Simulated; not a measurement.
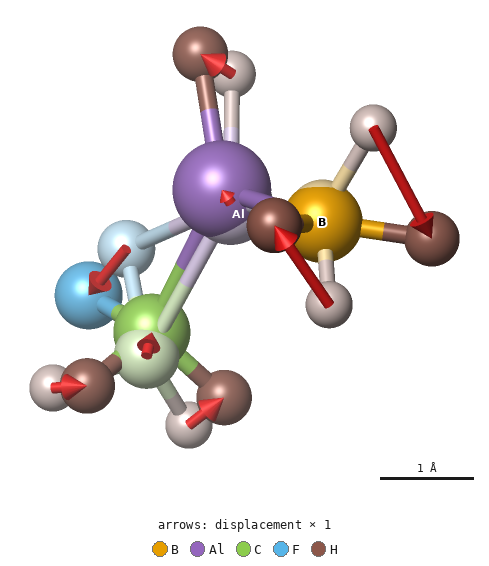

This is a relaxation of CH$_{5}$AlBF. The starting structure is drawn faded, the final one solid; red arrows show the displacements, at their true length. The two geometries are superimposed by the best rigid fit.

A ball-and-stick model, seen from a free direction.

Method: RKS PBE0-D4/def2-TZVP.

The input:
```yaml
crystal:
  periodic: [false, false, false]
  atoms:
    - {symbol: B, position_ang: [-0.510210, 1.968420, 0.149810]}
    - {symbol: Al, position_ang: [0.541590, 0.183580, 0.304730]}
    - {symbol: C, position_ang: [-0.271450, -1.528670, -0.441060]}
    - {symbol: F, position_ang: [1.071690, -1.791240, 0.109340]}
    - {symbol: H, position_ang: [-1.569980, 2.064270, -0.354440]}
    - {symbol: H, position_ang: [-0.080210, 2.973060, 0.582990]}
    - {symbol: H, position_ang: [1.939770, 0.241720, 1.021970]}
    - {symbol: H, position_ang: [-0.917870, -2.228340, 0.102130]}
    - {symbol: H, position_ang: [-0.203330, -1.882790, -1.475480]}
basis:
  gaussian: {orbitals: def2-TZVP}
hamiltonian: {xc: pbe0, dispersion: d4}
relax: {f_tol: 0.005, max_steps: 200}
```

Run as
```bash
dft run in.yaml --threads 2 --pin off --events-out ev --progress --plain --max-ram 4352MiB
```

What happened in the run?

The largest move after the best rigid fit is that of H6, 1.42 Å. By element the largest moves are H 1.42 Å, F 0.80 Å, C 0.33 Å, Al 0.18 Å, B 0.09 Å. Near-neighbour distances that change, for instance: Al2–F4 2.054 → 2.836 Å, C3–F4 1.475 → 1.398 Å, Al2–C3 2.037 → 1.991 Å, B1–Al2 2.077 → 2.121 Å. Among the angles between lasting bonds that change: Al2–C3–F4 69.5° → 112.4°, Al2–C3–H8 126.2° → 111.6°, B1–Al2–H7 116.9° → 122.0°. Among other motions, groups turn about B1–Al2 by about 90°. The energy falls by 101.5 kJ/mol in 25 accepted moves (29 points after the start). Largest force component: 1.1 eV/Å at the start, 0.0038 eV/Å at the end. The line search rejected the trial steps at points 9, 19, 21, 25 of the run, counted from 0.

A run of the PBE0-D4/def2-TZVP relaxation behind this (9 atoms in its input) took 91 s (wall time) on 2 threads of Arm Neoverse V2. The host was shared, so the time is rough. The program was a development build.
